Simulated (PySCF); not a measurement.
**Run report: C4H5N, single-point calculation**

C4H5N (trans-Crotononitrile), computed with M06-2X/cc-pVDZ, RKS (PySCF 2.14.0).

The geometry comes from this level: GFN2-xTB.

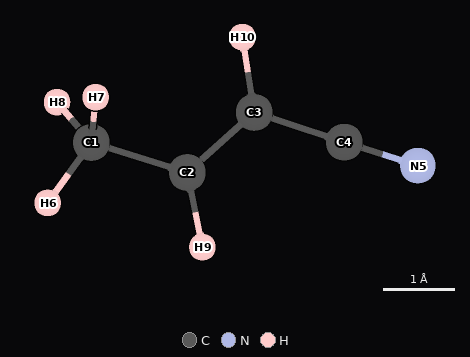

The structure as given in the input (ball-and-stick view, seen at a tilt; atoms are numbered from 1 in the order of the input).

**Input file (calc.py)**
```python
from pyscf import gto, dft

mol = gto.M(
    atom=[
    ('C', (-0.661850, -1.297590, 0.500110)),
    ('C', (-0.331510, 0.137340, 0.264550)),
    ('C', (0.665420, 0.543400, -0.522290)),
    ('C', (0.965250, 1.902550, -0.727510)),
    ('N', (1.221480, 3.007600, -0.899110)),
    ('H', (-1.488180, -1.400010, 1.197130)),
    ('H', (-0.934790, -1.783880, -0.436260)),
    ('H', (0.202120, -1.827090, 0.901380)),
    ('H', (-0.943170, 0.875400, 0.765860)),
    ('H', (1.305230, -0.157720, -1.043860)),
],
    verbose=3,
    basis='cc-pvdz',
    max_memory=1860,
)

mf = dft.RKS(mol)
mf.xc = 'm06-2x'
mf.conv_tol = 1e-10
mf.grids.level = 5
mf.kernel()
if not mf.converged:
    mf = mf.newton().run(mf.mo_coeff, mf.mo_occ)

energy = mf.e_tot
print('E = %.10f Eh' % energy)
```

Machine: 1 thread of Arm Neoverse V1, 112 GiB of memory available, shared host.

Command:
```bash
OMP_NUM_THREADS=1 python calc.py
```

**The program's output**
```
converged SCF energy = -210.069549741678
E = -210.0695497417 Eh
```

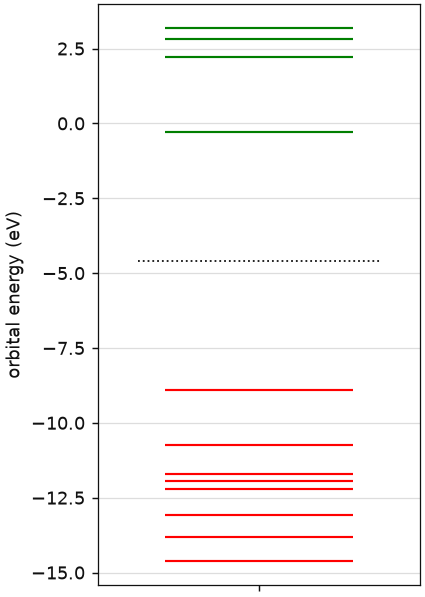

Orbital energies near the frontier; the dotted line parts filled from empty levels, and levels within 0.02 eV of each other stand side by side. Highest filled −8.91 eV, lowest empty −0.28 eV, 8.63 eV apart.

**Results in brief**

```json
{"quantity": "outcome", "value": "converged"}
{"quantity": "total energy", "value": "−210.069550 hartree"}
{"quantity": "basis functions", "value": "95"}
{"quantity": "HOMO", "value": "−8.91 eV"}
{"quantity": "LUMO", "value": "−0.28 eV"}
{"quantity": "dipole moment", "value": "4.47 D"}
{"quantity": "wall time", "value": "66 s"}
{"quantity": "peak memory", "value": "0.53 GiB"}
```
